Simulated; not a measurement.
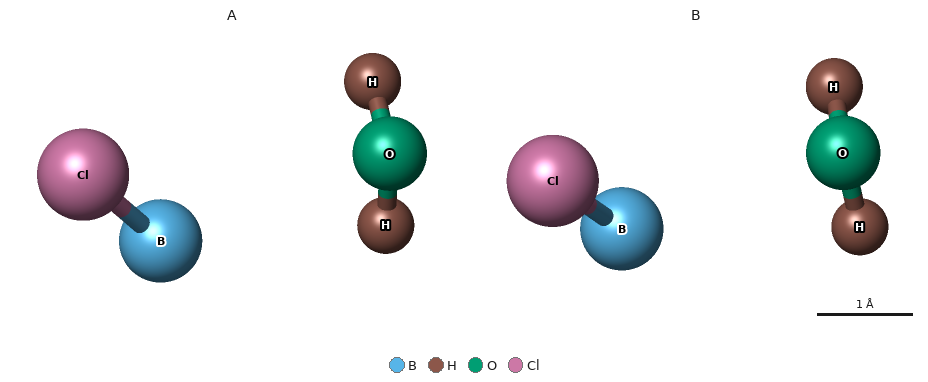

Two geometries of BH2OCl, drawn at one scale. One is the start of a relaxation, the other its converged end. A ball-and-stick model, seen at a tilt.

All numbers below come from RKS r2SCANh/def2-SVP. Settings: no spin polarisation; force threshold 0.03 eV/Å; at most 50 steps.

**Which of the two is the end point?**

Structure B is the relaxed one. The run was meant to prepare an end point of a later path (reaction) calculation, from a guessed geometry; whether the relaxed structure still is that end point isn't judged here. After 4 accepted moves (5 points after the start) the energy has fallen by 0.014 eV. The largest force component goes from 0.77 to 0.0057 eV/Å. The line search rejected the trial step at point 1 of the run, counted from 0. The largest move after the best rigid fit is that of the B atom, 0.15 Å. By element the largest moves are B 0.15 Å, H 0.14 Å, O 0.11 Å, Cl 0.11 Å. Near-neighbour distances that change, for instance: H–O 0.983 → 0.966 Å, B–Cl 1.720 → 1.731 Å.

Limits of the set-up: the start holds two separate molecules, 2.4 Å apart at their closest, whose relative position is a soft coordinate and is computed without a dispersion correction.

The r2SCANh/def2-SVP relaxation behind this (5 atoms in its input) took 15 s of wall time on one thread of Arm Neoverse V1, with a peak memory of 0.13 GiB. Launch command: `dft run input.yaml --threads 1 --pin off --max-ram 2048MiB --backend cpu --events-out ev --progress --plain --runs-dir out`. The host was shared, and the program was a development build.
